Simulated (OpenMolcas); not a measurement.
# Single-point calculation of C₂H₆AlCl (part 1 of 2)

- system: C₂H₆AlCl
- method: HF/cc-pVDZ, UHF (OpenMolcas 26.06)

A bond length was changed on purpose from its optimised value.

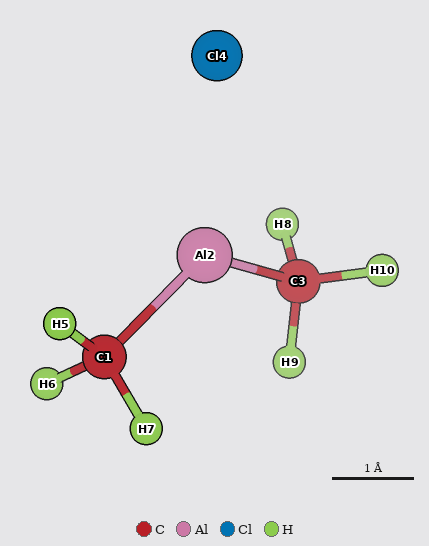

**Figure 1.** The structure as given in the input (ball-and-stick view, seen at a tilt; atoms are numbered from 1 in the order of the input). Sticks mark near contacts.

Input
```
>>> EXPORT MOLCAS_PRINT=2

&GATEWAY
  BasLib=$CurrDir
  Coord
  10
  angstrom
  C       -0.259709       1.835664      -0.661311
  Al       0.005691       0.030864       0.005489
  C        1.000191      -0.454736       1.601389
  Cl      -1.112300      -2.038200      -1.415400
  H       -0.863409       1.861264      -1.570411
  H       -0.752209       2.458864       0.092489
  H        0.701791       2.313064      -0.878111
  H        0.360391      -0.993736       2.307189
  H        1.416691       0.414164       2.116689
  H        1.824891      -1.130036       1.353089
  Basis=cc-pVDZ
  Group=NoSym

&SEWARD

&SCF
  UHF
  Scramble=0.25
  PrOrbitals=1 1
```

Hardware: 1 thread of Intel Xeon (Granite Rapids), 64 GiB of memory available, shared host.

Run as:
```bash
export MOLCAS_MEM=1860
pymolcas step1.inp > step1.log
```

What the program printed
```
--- Start Module: gateway ---

                                              &GATEWAY

                       available to each process: 1.9 GB of memory, 1 thread

 Basis Set     1 Label: C.CC-PVDZ
 Basis set is read from library:.
 basistype.tbl is not found

 Basis Set     2 Label: AL.CC-PVDZ
 Basis set is read from library:.
 basistype.tbl is not found

 Basis Set     3 Label: C.CC-PVDZ
 Basis set is read from library:.
 basistype.tbl is not found

 Basis Set     4 Label: CL.CC-PVDZ
 Basis set is read from library:.
 basistype.tbl is not found

 Basis Set     5 Label: H.CC-PVDZ
 Basis set is read from library:.
 basistype.tbl is not found

++    Symmetry information:
      ---------------------

                    Character Table for C1

                             E
                    a        1  x, y, xy, Rz, z, xz, Ry, yz, Rx, I
--

++    Basis set information:
      ----------------------

      Basis set label: C.CC-PVDZ.........

      Electronic valence basis set:
      ------------------
      Associated Effective Charge   6.000000 au
      Associated Actual Charge      6.000000 au
      Nuclear Model: Point charge

      Shell  nPrim  nBasis  Cartesian Spherical Contaminant
         s       9       3        X
         p       4       2        X
         d       1       1                 X

      Basis set label: AL.CC-PVDZ.........

      Electronic valence basis set:
      ------------------
      Associated Effective Charge  13.000000 au
      Associated Actual Charge     13.000000 au
      Nuclear Model: Point charge

      Shell  nPrim  nBasis  Cartesian Spherical Contaminant
         s      12       4        X
         p       8       3        X
         d       1       1                 X

      Basis set label: C.CC-PVDZ.........

      Electronic valence basis set:
      ------------------
      Associated Effective Charge   6.000000 au
      Associated Actual Charge      6.000000 au
      Nuclear Model: Point charge

      Shell  nPrim  nBasis  Cartesian Spherical Contaminant
         s       9       3        X
         p       4       2        X
         d       1       1                 X

      Basis set label: CL.CC-PVDZ.........

      Electronic valence basis set:
      ------------------
      Associated Effective Charge  17.000000 au
      Associated Actual Charge     17.000000 au
      Nuclear Model: Point charge

      Shell  nPrim  nBasis  Cartesian Spherical Contaminant
         s      12       4        X
         p       8       3        X
         d       1       1                 X

      Basis set label: H.CC-PVDZ.........

      Electronic valence basis set:
      ------------------
      Associated Effective Charge   1.000000 au
      Associated Actual Charge      1.000000 au
      Nuclear Model: Point charge

      Shell  nPrim  nBasis  Cartesian Spherical Contaminant
         s       4       2        X
         p       1       1        X
--

++    Molecular structure info:
      -------------------------

                    ************************************************
                    **** Cartesian Coordinates / bohr, angstrom ****
                    ************************************************

     Center  Label                x              y              z                     x              y              z
        1      C1              -0.490779       3.468902      -1.249697             -0.259709       1.835664      -0.661311
        2      AL2              0.010754       0.058325       0.010373              0.005691       0.030864       0.005489
        3      C3               1.890087      -0.859326       3.026187              1.000191      -0.454736       1.601389
        4      CL4             -2.101942      -3.851640      -2.674718             -1.112300      -2.038200      -1.415400
        5      H5              -1.631607       3.517279      -2.967647             -0.863409       1.861264      -1.570411
        6      H6              -1.421469       4.646580       0.174779             -0.752209       2.458864       0.092489
        7      H7               1.326193       4.371057      -1.659389              0.701791       2.313064      -0.878111
        8      H8               0.681040      -1.877889       4.359955              0.360391      -0.993736       2.307189
        9      H9               2.677158       0.782657       3.999963              1.416691       0.414164       2.116689
       10      H10              3.448544      -2.135459       2.556968              1.824891      -1.130036       1.353089

                    ***************************************
                    *    InterNuclear Distances / bohr    *
                    ***************************************

               1 C1            2 AL2           3 C3            4 CL4           5 H5            6 H6
    1 C1       0.000000
    2 AL2      3.670334        0.000000
    3 C3       6.533396        3.670028        0.000000
    4 CL4      7.629998        5.192400        7.575655        0.000000
    5 H5       2.062809        4.850806        8.214806        7.389722        0.000000
    6 H6       2.069357        4.809405        7.029362        8.989016        3.345791        0.000000
    7 H7       2.069570        4.808134        7.044822        8.966368        3.345004        3.315076
    8 H8       7.837699        4.808022        2.068382        7.818396        9.388819        8.031496
    9 H9       6.694077        4.852957        2.064904        9.426976        8.636619        6.808867
   10 H10      7.836952        4.807934        2.068204        7.818166        9.395889        8.682620

               7 H7            8 H8            9 H9           10 H10
    7 H7       0.000000
    8 H8       8.700463        0.000000
    9 H9       6.835934        3.345532        0.000000
   10 H10      8.038457        3.313033        3.345544        0.000000

                    *******************************************
                    *    InterNuclear Distances / angstrom    *
                    *******************************************

               1 C1            2 AL2           3 C3            4 CL4           5 H5            6 H6
    1 C1       0.000000
    2 AL2      1.942257        0.000000
    3 C3       3.457324        1.942095        0.000000
    4 CL4      4.037621        2.747700        4.008864        0.000000
    5 H5       1.091591        2.566936        4.347088        3.910472        0.000000
    6 H6       1.095057        2.545028        3.719778        4.756782        1.770516        0.000000
    7 H7       1.095169        2.544355        3.727959        4.744798        1.770100        1.754263
    8 H8       4.147532        2.544296        1.094540        4.137317        4.968349        4.250085
    9 H9       3.542353        2.568074        1.092700        4.988541        4.570302        3.603097
   10 H10      4.147136        2.544249        1.094446        4.137195        4.972091        4.594645

               7 H7            8 H8            9 H9           10 H10
    7 H7       0.000000
    8 H8       4.604087        0.000000
    9 H9       3.617420        1.770379        0.000000
   10 H10      4.253768        1.753181        1.770386        0.000000

                    **************************************
                    *    Valence Bond Angles / degree    *
                    **************************************
                          Atom centers                 Phi
                      5 H5       1 C1       6 H6       108.13
                      5 H5       1 C1       7 H7       108.09
                      6 H6       1 C1       7 H7       106.44
                      8 H8       3 C3       9 H9       108.08
                      8 H8       3 C3      10 H10      106.43
                      9 H9       3 C3      10 H10      108.08
--

            Nuclear Potential Energy            171.00050849 au

--- Stop Module: gateway /rc=_RC_ALL_IS_WELL_ ---

--- Start Module: seward ---

                                              &SEWARD

                       available to each process: 1.9 GB of memory, 1 thread

               SEWARD will generate:
                  Multipole Moment integrals up to order  2
                  Kinetic Energy integrals
                  Nuclear Attraction integrals (point charge)
                  One-Electron Hamiltonian integrals
                  Velocity integrals
                  Orbital angular momentum around ( -0.5576  -1.0046  -0.7111 )
                  Velocity quadrupole around ( -0.5576  -1.0046  -0.7111 )
                  Two-Electron Repulsion integrals

                   Integrals are discarded if absolute value <: 1.00E-14
                   Integral cutoff threshold is set to       <: 1.00E-16

            Nuclear Potential Energy            171.00050849 au

      Basis set specifications :
      Symmetry species         a
      Basis functions           94

--- Stop Module: seward /rc=_RC_ALL_IS_WELL_ ---
--- Module seward spent 2 seconds ---

--- Start Module: scf ---

                                                &SCF

                       available to each process: 1.9 GB of memory, 1 thread

++    Input section:
      --------------

      Header of the integral files:

      Cartesian coordinates in angstrom:
      -----------------------------------------------------
      No.  Label        X            Y            Z
      -----------------------------------------------------
       1   C1        -0.25970900   1.83566400  -0.66131100
       2   AL2        0.00569100   0.03086400   0.00548900
       3   C3         1.00019100  -0.45473600   1.60138900
       4   CL4       -1.11230000  -2.03820000  -1.41540000
       5   H5        -0.86340900   1.86126400  -1.57041100
       6   H6        -0.75220900   2.45886400   0.09248900
       7   H7         0.70179100   2.31306400  -0.87811100
       8   H8         0.36039100  -0.99373600   2.30718900
       9   H9         1.41669100   0.41416400   2.11668900
      10   H10        1.82489100  -1.13003600   1.35308900
      -----------------------------------------------------
      Nuclear repulsion energy =  171.00050849
--

++    Orbital specifications:
      -----------------------

      Symmetry species               1
                                     a
      Frozen orbitals                0
      Occupied orbitals alpha       24
      Occupied orbitals beta        24
      Secondary orbitals alpha      70
      Secondary orbitals beta       70
      Deleted orbitals               0
      Total number of orbitals      94
      Number of basis functions     94
--

      Molecular charge                           0.000

++    Optimization specifications:
      ----------------------------

      SCF Algorithm: Conventional USCF
      D(i)-D(i-1) density differences are used
      Number of density matrices in core                 5
      Maximum number of NDDO SCF iterations            400
      Maximum number of HF SCF iterations              400
      Threshold for SCF energy change             1.00E-09
      Threshold for density matrix                1.00E-04
      Threshold for Fock matrix                   1.50E-04
      Threshold for linear dependence             1.00E-09
      Threshold at which DIIS is turned on        1.50E-01
      Maximum depth in the DIIS procedure                5
      Maximum depth in the BFGS Hessian update          30
      Threshold at which QNR/C2DIIS is turned on  7.50E-02
      Threshold for Norm(delta) (QNR/C2DIIS)      1.00E-03
      All orbitals punched on: UHFORB
--

      Input vectors read from INPORB
      Orbital file label: *Guess orbitals
      Start orbitals are scrambled in order to introduce symmetry breaking

++ Convergence information
                               UHF SCF        iterations: Energy and convergence statistics
```

The OpenMolcas run behind this (10 atoms in its input) took 8.1 s on one thread of Intel Xeon 6975P-C (Granite Rapids). The machine was shared, so the time is rough.
